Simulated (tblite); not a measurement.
**Mg2H2Cl2O2 ((ClMg-mu-OH)2): GFN1-xTB**

What is the energy change on altering one bond length of Mg2H2Cl2O2 ((ClMg-mu-OH)2) at GFN1-xTB? Input form: a Python script.

Program for the calculation: tblite 0.8.0.

13 further runs of the same task are left out: 13 set aside as unsound or not needed.

## (1) The molecule

The species is Mg2H2Cl2O2 (8 atoms), meant as a singlet with charge 0. Geometry: a GFN2-xTB relaxation, a rough one for these elements and not checked as a minimum.

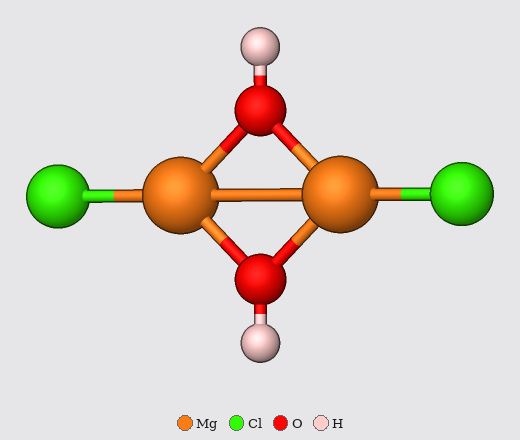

The structure, seen from a chosen angle (magnesium orange, chlorine green, oxygen red, hydrogen pink).

## (2) Energy and forces at GFN1-xTB

Input file run.py:

```python
# GFN1-xTB energy and gradient
import json
import numpy as np
from tblite.interface import Calculator
from tblite.interface import symbols_to_numbers

geometry = """
Mg     1.252700    -0.451980     0.371300
Cl     3.179190    -1.139370     0.919160
O      0.215120     1.098010     0.615230
Mg    -1.257300     0.448960    -0.360140
Cl    -3.171690     1.142640    -0.939750
O     -0.218710    -1.100680    -0.605050
H      0.380110     1.925500     1.067920
H     -0.379420    -1.923080    -1.068680
"""
lines = [l.split() for l in geometry.strip().splitlines()]
symbols = [l[0] for l in lines]
numbers = np.array(symbols_to_numbers(symbols))
positions = np.array([l[1:4] for l in lines], float) / 0.529177210903

xtb = Calculator("GFN1-xTB", numbers, positions, charge=0, uhf=0)
xtb.set("accuracy", 0.1)
xtb.add("spin-polarization", 1.0)
sp = xtb.singlepoint()

print(f"Energy: {sp.get('energy') * 627.5095:.8f} kcal/mol")
eps = np.atleast_2d(sp.get("orbital-energies")) * 27.211386
occ = np.atleast_2d(sp.get("orbital-occupations"))
filled = occ.sum(axis=0) if eps.shape[0] == 1 else occ[0]
homo = np.nonzero(filled > 0.5)[0].max()
print("  MO   occupation   energy/eV")
for i in range(max(0, homo - 4), min(eps.shape[1], homo + 5)):
    print(f"{i + 1:4d} {filled[i]:10.4f} {eps[0, i]:12.4f}")
mu = sp.get("dipole") * 2.541746
print(f"|mu|: {np.linalg.norm(mu):.4f} D, components " + " ".join(f"{c:.4f}" for c in mu))
q = sp.get("charges")
g = sp.get("gradient")
print("atom     charge      dE/dx        dE/dy        dE/dz   (Eh/bohr)")
for i, s in enumerate(symbols):
    print(f"{s:<2}{i + 1:<3} {q[i]:9.4f} {g[i, 0]:12.7f} {g[i, 1]:12.7f} {g[i, 2]:12.7f}")
print(f"gradient norm {np.linalg.norm(g):.6f} Eh/bohr")
out = {k: np.asarray(sp.get(k)).tolist() for k in ("energy", "gradient", "charges", "dipole", "orbital-energies", "orbital-occupations")}
out.update(symbols=symbols, positions=(positions * 0.529177210903).tolist())
json.dump(out, open("results.json", "w"))
```

Started as:

```console
$ python run.py
```

The program printed:

```text
------------------------------------------------------------
  cycle        total energy    energy error   density error
------------------------------------------------------------
      1     -20.11537102858  -2.0184072E+01   6.1343591E-01
      2     -20.51937347532  -4.0400245E-01   2.7772954E-01
      3     -20.52092989865  -1.5564233E-03   9.8569779E-02
      4     -20.47530970752   4.5620191E-02   1.3053115E-01
      5     -20.54745214020  -7.2142433E-02   1.8344788E-02
      6     -20.54689608125   5.5605895E-04   1.9359100E-02
      7     -20.54874259901  -1.8465178E-03   2.8830122E-03
      8     -20.54878322194  -4.0622934E-05   4.5378314E-04
      9     -20.54878424299  -1.0210471E-06   9.0230639E-05
     10     -20.54878428032  -3.7329585E-08   2.0218288E-05
     11     -20.54878428240  -2.0877451E-09   2.1391285E-07
------------------------------------------------------------

 total:                                   0.023 sec
Energy: -12894.55735066 kcal/mol
  MO   occupation   energy/eV
  12     1.0000     -13.0889
  13     1.0000     -13.0878
  14     1.0000     -12.9919
  15     1.0000     -12.9533
  16     1.0000     -12.9407
  17     0.0000      -8.7007
  18     0.0000      -7.1151
  19     0.0000      -5.1041
  20     0.0000      -4.4982
|mu|: 0.0540 D, components -0.0222 -0.0014 0.0492
atom     charge      dE/dx        dE/dy        dE/dz   (Eh/bohr)
Mg1      0.7231    0.0036219   -0.0012975    0.0011090
Cl2     -0.3556   -0.0030013    0.0010801   -0.0008932
O 3     -0.7293   -0.0010154   -0.0053923   -0.0029606
Mg4      0.7230   -0.0038203    0.0013402   -0.0010428
Cl5     -0.3554    0.0031146   -0.0011176    0.0008846
O 6     -0.7294    0.0010962    0.0054360    0.0030455
H 7      0.3618   -0.0006356   -0.0032753   -0.0018718
H 8      0.3618    0.0006400    0.0032265    0.0017294
gradient norm 0.012789 Eh/bohr
```

Wall time 0.35 s (1 thread of Intel Xeon at 2.50GHz (Skylake/Cascade Lake), shared host).

## (3) The distorted shape, same level

Input file job.py:

```python
import json
import numpy as np
from tblite.interface import Calculator

symbols = ["Mg", "Cl", "O", "Mg", "Cl", "O", "H", "H"]
numbers = np.array([12, 17, 8, 12, 17, 8, 1, 1])
positions = np.array([  # bohr
    [2.519109, -0.077059, 1.139724],
    [6.159647, -1.376038, 2.175029],
    [0.558367, 2.851997, 1.600685],
    [-2.224104, 1.625471, -0.242497],
    [-5.841777, 2.936336, -1.337801],
    [-0.261453, -1.302925, -0.705310],
    [0.870153, 4.415727, 2.456145],
    [-0.717000, -3.634095, -2.019513],
])

calculator = Calculator("GFN1-xTB", numbers, positions, charge=0, uhf=0)
calculator.set("accuracy", 0.1)
calculator.add("spin-polarization", 1.0)
res = calculator.singlepoint()

print(f"total energy: {res.get('energy') * 2625.4996:.8f} kJ/mol")
eps = np.atleast_2d(res.get("orbital-energies")) * 27.211386
occ = np.atleast_2d(res.get("orbital-occupations"))
filled = occ.sum(axis=0) if eps.shape[0] == 1 else occ[0]
homo = np.nonzero(filled > 0.5)[0].max()
print(f"HOMO {eps[0, homo]:.4f} eV")
if homo + 1 < eps.shape[1]:
    print(f"LUMO {eps[0, homo + 1]:.4f} eV, gap {eps[0, homo + 1] - eps[0, homo]:.4f} eV")
mu = res.get("dipole") * 2.541746
print(f"Dipole moment: {np.linalg.norm(mu):.4f} D, components " + " ".join(f"{c:.4f}" for c in mu))
q = res.get("charges")
g = res.get("gradient")
print("atom     charge      dE/dx        dE/dy        dE/dz   (Eh/bohr)")
for i, s in enumerate(symbols):
    print(f"{s:<2}{i + 1:<3} {q[i]:9.4f} {g[i, 0]:12.7f} {g[i, 1]:12.7f} {g[i, 2]:12.7f}")
print(f"gradient norm {np.linalg.norm(g):.6f} Eh/bohr")
out = {k: np.asarray(res.get(k)).tolist() for k in ("energy", "gradient", "charges", "dipole", "orbital-energies", "orbital-occupations")}
out.update(symbols=symbols, positions=(positions * 0.529177210903).tolist())
json.dump(out, open("results.json", "w"))
```

Started as:

```console
$ python job.py
```

The program printed:

```text
------------------------------------------------------------
  cycle        total energy    energy error   density error
------------------------------------------------------------
      1     -19.95934321180  -2.0009060E+01   6.2703052E-01
      2     -20.44696473099  -4.8762152E-01   2.6701155E-01
      3     -20.45258116836  -5.6164374E-03   1.0002816E-01
      4     -20.44199024640   1.0590922E-02   8.6982101E-02
      5     -20.46939758022  -2.7407334E-02   4.1085428E-03
      6     -20.46940290641  -5.3261907E-06   2.5962256E-03
      7     -20.46937624751   2.6658892E-05   3.4596866E-03
      8     -20.46943218318  -5.5935665E-05   9.3760342E-05
      9     -20.46943221086  -2.7686379E-08   4.1117049E-05
     10     -20.46943221721  -6.3446883E-09   7.4942963E-06
     11     -20.46943221746  -2.4591174E-10   2.1353825E-06
     12     -20.46943221748  -2.2314595E-11   8.7336795E-08
------------------------------------------------------------

 total:                                   0.017 sec
total energy: -53742.48609921 kJ/mol
HOMO -12.8805 eV
LUMO -9.0342 eV, gap 3.8462 eV
Dipole moment: 0.2231 D, components -0.0618 -0.2044 -0.0646
atom     charge      dE/dx        dE/dy        dE/dz   (Eh/bohr)
Mg1      0.7195    0.0042181    0.0002103    0.0020916
Cl2     -0.3604   -0.0033417    0.0013432   -0.0009227
O 3     -0.7283   -0.0005586   -0.0030942   -0.0016991
Mg4      0.7194   -0.0037854    0.0030540   -0.0002243
Cl5     -0.3602    0.0035043   -0.0011172    0.0010698
O 6     -0.6717    0.0195241    0.0997503    0.0562138
H 7      0.3628   -0.0005533   -0.0028507   -0.0016315
H 8      0.3189   -0.0190075   -0.0972957   -0.0548976
gradient norm 0.162576 Eh/bohr
```

Run time: 0.25 s. Hardware: 1 thread of Intel Xeon at 2.50GHz (Skylake/Cascade Lake), shared host.

## (4) Results

Level: GFN1-xTB.

| quantity | value |
| --- | --- |
| first shape: total energy | -20.54878 Eh |
| first shape: dipole moment | 0.05 D |
| first shape: HOMO energy | -12.94 eV |
| first shape: LUMO energy | -8.70 eV |
| first shape: HOMO–LUMO gap | 4.24 eV |
| first shape: largest force on an atom | 0.325 eV/Å |
| distorted shape: total energy | -20.46943 Eh |
| distorted shape: dipole moment | 0.22 D |
| distorted shape: HOMO energy | -12.88 eV |
| distorted shape: LUMO energy | -9.03 eV |
| distorted shape: HOMO–LUMO gap | 3.85 eV |
| distorted shape: largest force on an atom | 5.973 eV/Å |
| energy change with the O6–H8 bond stretched from 0.958 to 1.436 Å | 2.159 eV |

In words: With the O6–H8 bond stretched from 0.958 to 1.436 Å the energy rises by 2.16 eV (208 kJ/mol). The first shape isn't relaxed at this level, so the change isn't measured from a minimum. The largest force (first shape) is 0.33 eV/Å: the shape isn't a stationary point for this species at this level. Mulliken charges (distorted shape) run from -0.73 on O3 to +0.72 on Mg1.
